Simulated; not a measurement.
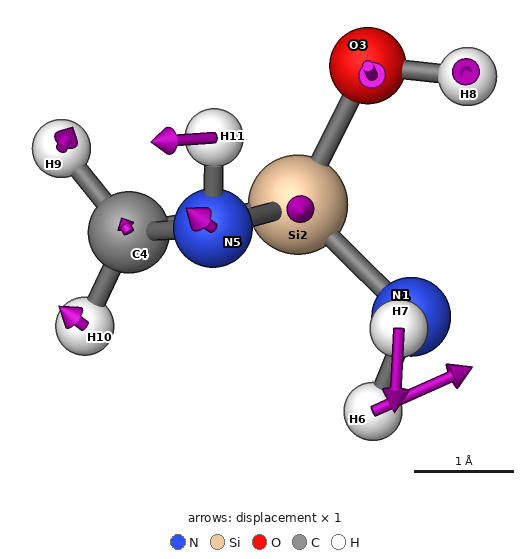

A relaxation of CH₆N₂OSi (coarse preliminary run). The starting structure is drawn; purple arrows show the displacements, at their true length. The two geometries are superimposed by the best rigid fit.

A ball-and-stick model, seen face on.

The start comes from a force field.

These are results of an electronic-structure code, RKS PBE-D4/def2-SVP, not measurements. Set-up: force threshold 0.03 eV/Å; at most 200 steps.

> Describe the change and its energy.

The atom that moves furthest after the best rigid fit is H6 (1.14 Å). By element the largest moves are H 1.14 Å, O 0.59 Å, Si 0.50 Å, N 0.43 Å, C 0.18 Å. Some distances before and after: C4–N5 1.367 → 1.524 Å, N1–H6 1.095 → 1.023 Å, Si2–C4 1.779 → 1.844 Å, Si2–O3 1.612 → 1.677 Å. Bond angles that change, for instance: Si2–N5–H11 103.3° → 138.5°, O3–Si2–N5 99.0° → 125.7°, N1–Si2–N5 91.0° → 114.8°. Over 13 accepted moves (14 points after the start) the energy falls by 2.572 eV. Largest force component: 5.7 eV/Å at the start, 0.014 eV/Å at the end. The line search rejected the trial step at point 11 of the run, counted from 0. Cost: 17 s on 4 threads of Arm Neoverse V1 (shared host).
